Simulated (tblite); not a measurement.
Geometry relaxation, with input and output: C₅H₁₄N₂SSi (part 1 of 2)

- system: C₅H₁₄N₂SSi
- method: GFN2-xTB geometry optimisation, gas phase (tblite 0.8.0)

It belongs to a series of runs on one base structure; here: H on C replaced by SCH3.

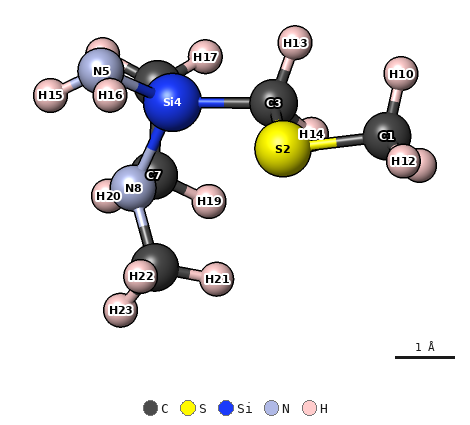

**Figure 1.** The structure as given in the input (ball-and-stick view, seen at a tilt; atoms are numbered from 1 in the order of the input).

The input:
```
{"job": {"kind": "relax", "xc": "GFN2-xTB", "basis": "xTB"}, "charge": 0, "multiplicity": 1}
C      2.961500     1.630200    -1.655200
S      2.029300     1.221800    -0.162500
C      0.402500     0.934700    -0.899500
Si    -0.838600     0.543500     0.367900
N     -0.977300     1.506700     1.747700
C     -2.409600    -0.243900    -0.256000
C     -1.740600    -1.608000     0.110600
N     -0.783900    -0.994300     1.080700
C      0.370900    -1.867600     1.250000
H      2.527300     2.524700    -2.119200
H      2.924000     0.796600    -2.361200
H      3.991300     1.833000    -1.392500
H      0.101300     1.847100    -1.433200
H      0.488500     0.129600    -1.638100
H     -1.409100     0.937800     2.461700
H     -0.039700     1.693300     2.101500
H     -2.634700    -0.117500    -1.311200
H     -3.296600    -0.010400     0.336700
H     -1.280000    -2.110300    -0.744900
H     -2.429400    -2.330800     0.572500
H      0.887400    -2.062100     0.312000
H      1.081500    -1.411000     1.946300
H      0.069100    -2.816100     1.696000
```

The first line tells a small driver script what to run in tblite; the rest is the geometry in Å.

Run on 1 CPU thread, shared host.

Launched with:
```bash
OMP_NUM_THREADS=1 python <driver script> task.json out
```

Output:
```
step      E/eV     max force
  0    -779.10021    4.009
  1    -779.37297    1.069
  2    -779.45287    0.601
  3    -779.51913    0.533
  4    -779.56336    0.560
  5    -779.61756    0.656
  6    -779.66522    0.575
  7    -779.70626    0.453
  8    -779.73494    0.386
  9    -779.75369    0.267
 10    -779.76745    0.268
 11    -779.77969    0.271
 12    -779.79330    0.362
 13    -779.80900    0.346
 14    -779.82390    0.237
 15    -779.83635    0.244
 16    -779.84703    0.226
 17    -779.85651    0.251
 18    -779.86466    0.194
 19    -779.87115    0.169
 20    -779.87636    0.159
 21    -779.88155    0.163
 22    -779.88684    0.180
 23    -779.89184    0.201
 24    -779.89652    0.155
 25    -779.90128    0.188
 26    -779.90659    0.195
 27    -779.91275    0.216
 28    -779.91798    0.168
 29    -779.92229    0.157
 30    -779.92667    0.152
 31    -779.93095    0.167
 32    -779.93413    0.144
 33    -779.93589    0.077
 34    -779.93682    0.067
 35    -779.93762    0.074
 36    -779.93862    0.094
 37    -779.93968    0.071
 38    -779.94054    0.074
 39    -779.94112    0.068
 40    -779.94159    0.053
 41    -779.94215    0.055
 42    -779.94292    0.070
 43    -779.94390    0.088
 44    -779.94508    0.099
 45    -779.94642    0.106
 46    -779.94796    0.117
 47    -779.94967    0.116
 48    -779.95128    0.085
 49    -779.95252    0.087
 50    -779.95353    0.080
 51    -779.95463    0.072
 52    -779.95584    0.074
 53    -779.95706    0.074
 54    -779.95820    0.069
 55    -779.95935    0.074
 56    -779.96037    0.099
 57    -779.96123    0.080
 58    -779.96197    0.066
 59    -779.96282    0.050
 60    -779.96343    0.065
 61    -779.96468    0.079
 62    -779.96573    0.080
 63    -779.96667    0.064
 64    -779.96738    0.053
 65    -779.96806    0.056
 66    -779.96868    0.063
 67    -779.96927    0.068
 68    -779.96986    0.065
 69    -779.97068    0.068
 70    -779.97157    0.080
 71    -779.97235    0.061
 72    -779.97342    0.082
 73    -779.97466    0.085
 74    -779.97612    0.099
 75    -779.97579    0.173
 76    -779.97806    0.056
 77    -779.97860    0.052
 78    -779.97948    0.051
 79    -779.97985    0.055
 80    -779.98056    0.037
 81    -779.98078    0.036
 82    -779.98100    0.036
 83    -779.98120    0.033
 84    -779.98149    0.043
 85    -779.98178    0.041
 86    -779.98211    0.036
 87    -779.98245    0.042
 88    -779.98285    0.056
 89    -779.98337    0.054
 90    -779.98403    0.061
 91    -779.98470    0.050
 92    -779.98510    0.052
 93    -779.98488    0.092
 94    -779.98556    0.038
 95    -779.98570    0.035
 96    -779.98629    0.031
 97    -779.98647    0.028
 98    -779.98667    0.023
 99    -779.98674    0.015
100    -779.98678    0.013
101    -779.98682    0.015
102    -779.98687    0.016
103    -779.98694    0.018
104    -779.98702    0.021
105    -779.98710    0.021
106    -779.98719    0.021
107    -779.98730    0.023
108    -779.98745    0.024
109    -779.98763    0.028
110    -779.98780    0.029
111    -779.98796    0.023
112    -779.98813    0.023
113    -779.98827    0.018
114    -779.98836    0.016
115    -779.98842    0.013
116    -779.98846    0.015
117    -779.98850    0.016
118    -779.98853    0.014
119    -779.98858    0.017
120    -779.98866    0.023
121    -779.98877    0.025
122    -779.98889    0.023
123    -779.98898    0.025
124    -779.98906    0.024
125    -779.98916    0.022
126    -779.98928    0.022
127    -779.98940    0.018
128    -779.98947    0.014
129    -779.98951    0.010
```

Trajectory as extended XYZ (Å, eV, eV/Å), 10 of the 130 frames kept, from step=0 to step=129:
```
23
Properties=species:S:1:pos:R:3:forces:R:3 step=0 energy=-779.10021
C     2.9615    1.6302   -1.6552   -0.1520   0.1960  -0.5780
S     2.0293    1.2218   -0.1625    0.1720  -0.0220   0.2290
C     0.4025    0.9347   -0.8995    0.9860   0.8620  -1.7770
Si   -0.8386    0.5435    0.3679   -1.0080   0.1580   0.4530
N    -0.9773    1.5067    1.7477    0.7320   1.2680   1.2510
C    -2.4096   -0.2439   -0.2560   -0.4530  -0.5930  -0.6780
C    -1.7406   -1.6080    0.1106   -1.0150   1.0810   0.6690
N    -0.7839   -0.9943    1.0807    0.5570  -3.8500  -0.9710
C     0.3709   -1.8676    1.2500    0.0610   0.3590   0.8620
H     2.5273    2.5247   -2.1192    0.0860  -0.2140   0.1160
H     2.9240    0.7966   -2.3612   -0.0110   0.0910   0.1370
H     3.9913    1.8330   -1.3925    0.0470  -0.0290   0.1670
H     0.1013    1.8471   -1.4332    0.2750  -0.1420   0.0130
H     0.4885    0.1296   -1.6381    0.0620   0.1150   0.1270
H    -1.4091    0.9378    2.4617   -0.2940   0.2000   0.2710
H    -0.0397    1.6933    2.1015   -0.3160   0.4720   0.0570
H    -2.6347   -0.1175   -1.3112   -0.2070  -0.1880   0.0410
H    -3.2966   -0.0104    0.3367    0.2600  -0.2550  -0.1950
H    -1.2800   -2.1103   -0.7449    0.1560   0.2760   0.0780
H    -2.4294   -2.3308    0.5725    0.2360   0.2150   0.1290
H     0.8874   -2.0621    0.3120    0.0360  -0.0480  -0.1450
H     1.0815   -1.4110    1.9463   -0.0640   0.0980  -0.1540
H     0.0691   -2.8161    1.6960   -0.1460  -0.0490  -0.1020
23
Properties=species:S:1:pos:R:3:forces:R:3 step=14 energy=-779.82390
C     2.9741    1.6446   -1.6743    0.0710   0.0540  -0.0770
S     2.0561    1.2705   -0.1523   -0.1720  -0.0320  -0.1180
C     0.4077    1.0243   -0.8915   -0.0650   0.0300   0.0420
Si   -0.8439    0.4894    0.4644   -0.0520   0.0730  -0.0460
N    -0.8790    1.5447    1.8260   -0.0160   0.0890  -0.0630
C    -2.4379   -0.2989   -0.2652    0.1200   0.0010  -0.0290
C    -1.8220   -1.6664    0.0480    0.0930  -0.0630   0.1720
N    -0.7158   -1.1809    0.8659    0.0330  -0.0810   0.0930
C     0.4166   -1.9847    1.2327   -0.0730  -0.0930  -0.0300
H     2.5594    2.5323   -2.1443   -0.0450   0.0160   0.0150
H     2.9391    0.8056   -2.3653   -0.0610  -0.0410   0.0730
H     4.0005    1.8339   -1.3860    0.0890   0.0090   0.0370
H     0.1505    1.9378   -1.4332   -0.0060  -0.1230   0.1670
H     0.4859    0.1995   -1.6095    0.0620   0.2020   0.0980
H    -1.4529    1.2736    2.6110    0.0470   0.0290  -0.0880
H    -0.0401    2.0014    2.1497   -0.0620  -0.0330  -0.1610
H    -2.6453   -0.1763   -1.3226   -0.0460   0.1370   0.0280
H    -3.3452   -0.1055    0.3008    0.1040  -0.0330  -0.0790
H    -1.4807   -2.2047   -0.8409    0.0550   0.0790  -0.1390
H    -2.4768   -2.3448    0.5953   -0.0630  -0.0370   0.2160
H     1.0131   -2.2497    0.3508    0.1060  -0.0580   0.0680
H     1.0364   -1.4116    1.9288   -0.0860  -0.1070  -0.1930
H     0.0955   -2.9071    1.7217   -0.0350  -0.0170   0.0170
23
Properties=species:S:1:pos:R:3:forces:R:3 step=29 energy=-779.92229
C     2.9695    1.6660   -1.6486   -0.0320   0.0100   0.0380
S     2.0411    1.3640   -0.1124    0.0410  -0.0280   0.0320
C     0.3984    1.1046   -0.8403    0.0100   0.0630  -0.0210
Si   -0.8152    0.4361    0.4707    0.1120  -0.0310  -0.0120
N    -0.9086    1.6420    1.6937    0.0610  -0.0770   0.0040
C    -2.4066   -0.3326   -0.2319    0.0100   0.0810  -0.0490
C    -1.8118   -1.7081    0.0712   -0.0070  -0.0200   0.0330
N    -0.6324   -1.2503    0.7947   -0.0370  -0.0250   0.1060
C     0.4204   -2.1372    1.2114   -0.0170   0.0030  -0.0010
H     2.5574    2.5419   -2.1433    0.0440   0.0010  -0.0120
H     2.8923    0.7935   -2.2942    0.0270   0.0280   0.0340
H     4.0038    1.8383   -1.3682   -0.0300   0.0040  -0.0310
H     0.0717    2.0566   -1.2494   -0.0030   0.0320  -0.0580
H     0.5258    0.3886   -1.6512   -0.0440   0.0310   0.0220
H    -1.4320    1.4654    2.5369    0.0170   0.0200  -0.0390
H    -0.0663    2.1575    1.8954   -0.0540   0.0120   0.0200
H    -2.6083   -0.1714   -1.2814   -0.0250  -0.0030  -0.1290
H    -3.3146   -0.1175    0.3161    0.0060  -0.0540   0.0850
H    -1.5467   -2.2596   -0.8350   -0.0010  -0.0550  -0.0470
H    -2.4559   -2.3405    0.6849    0.0090  -0.0810   0.1130
H     1.0081   -2.5098    0.3628    0.0140   0.0430  -0.0180
H     1.0790   -1.5914    1.8859    0.0360  -0.0300  -0.0770
H     0.0263   -3.0090    1.7421   -0.1380   0.0750   0.0070
23
Properties=species:S:1:pos:R:3:forces:R:3 step=43 energy=-779.94390
C     2.9834    1.6854   -1.6329    0.0040   0.0020   0.0050
S     2.0410    1.3946   -0.1055    0.0210  -0.0170   0.0160
C     0.4034    1.1594   -0.8529   -0.0200  -0.0060   0.0030
Si   -0.7915    0.4261    0.4397   -0.0170  -0.0220  -0.0510
N    -0.8824    1.6205    1.6683   -0.0350  -0.0120  -0.0560
C    -2.3989   -0.3524   -0.2348   -0.0100  -0.0330   0.0010
C    -1.8109   -1.7268    0.0989   -0.0140   0.0190   0.0150
N    -0.6208   -1.2549    0.7893    0.0230   0.0160  -0.0140
C     0.3992   -2.1754    1.1991    0.0160  -0.0130   0.0380
H     2.5797    2.5566   -2.1413    0.0210   0.0150  -0.0130
H     2.9108    0.8061   -2.2676    0.0130   0.0020  -0.0130
H     4.0172    1.8565   -1.3535    0.0000   0.0180   0.0140
H     0.0716    2.1247   -1.2276   -0.0100   0.0010  -0.0120
H     0.5296    0.4761   -1.6896    0.0080   0.0060  -0.0130
H    -1.4334    1.4885    2.4981   -0.0150  -0.0310   0.0440
H    -0.0869    2.2097    1.8419    0.0320   0.0050   0.0210
H    -2.6363   -0.2213   -1.2847    0.0020   0.0000   0.0230
H    -3.2848   -0.1298    0.3486    0.0100   0.0060  -0.0260
H    -1.5572   -2.3190   -0.7899   -0.0690   0.0380   0.0360
H    -2.4361   -2.3390    0.7586    0.0000   0.0100  -0.0270
H     0.9386   -2.6009    0.3427   -0.0010   0.0000   0.0110
H     1.1077   -1.6604    1.8418    0.0740   0.0420  -0.0230
H    -0.0479   -2.9974    1.7634   -0.0300  -0.0440   0.0200
23
Properties=species:S:1:pos:R:3:forces:R:3 step=57 energy=-779.96123
C     3.0502    1.7367   -1.6212   -0.0250  -0.0010   0.0130
S     2.0477    1.3920   -0.1394   -0.0600  -0.0070  -0.0150
C     0.4042    1.1956   -0.9013    0.0710  -0.0100  -0.0180
Si   -0.7831    0.4080    0.3676    0.0320   0.0250   0.0240
N    -0.9107    1.5766    1.6237    0.0220  -0.0080   0.0420
C    -2.4209   -0.3696   -0.2231    0.0200   0.0140  -0.0070
C    -1.8537   -1.7365    0.1602    0.0000  -0.0090  -0.0150
N    -0.5950   -1.2701    0.7152    0.0080   0.0240  -0.0010
C     0.3939   -2.1964    1.1853   -0.0120   0.0390   0.0120
H     2.6640    2.6129   -2.1356   -0.0260  -0.0150   0.0240
H     3.0381    0.8701   -2.2774   -0.0200   0.0110   0.0030
H     4.0625    1.9254   -1.2783   -0.0150  -0.0030   0.0100
H     0.0716    2.1785   -1.2282   -0.0020  -0.0280   0.0260
H     0.5261    0.5555   -1.7712    0.0320  -0.0110  -0.0140
H    -1.4301    1.3574    2.4590    0.0190   0.0410  -0.0140
H    -0.1210    2.1663    1.8321   -0.0320  -0.0240  -0.0050
H    -2.6726   -0.2887   -1.2734   -0.0340   0.0070  -0.0150
H    -3.2882   -0.0938    0.3634   -0.0100   0.0130  -0.0110
H    -1.7056   -2.3938   -0.7018    0.0120  -0.0490  -0.0340
H    -2.4404   -2.2800    0.9072   -0.0530   0.0170   0.0310
H     0.8347   -2.7653    0.3591    0.0350  -0.0400  -0.0090
H     1.1790   -1.6495    1.6997    0.0670   0.0300  -0.0320
H    -0.0553   -2.9043    1.8885   -0.0280  -0.0170   0.0050
```

The GFN2-xTB geometry optimisation behind this (23 atoms in its input) took 2.3 s of wall time on one thread of Arm Neoverse N1, with a peak memory of 0.18 GiB. The machine was shared, so the time is rough.
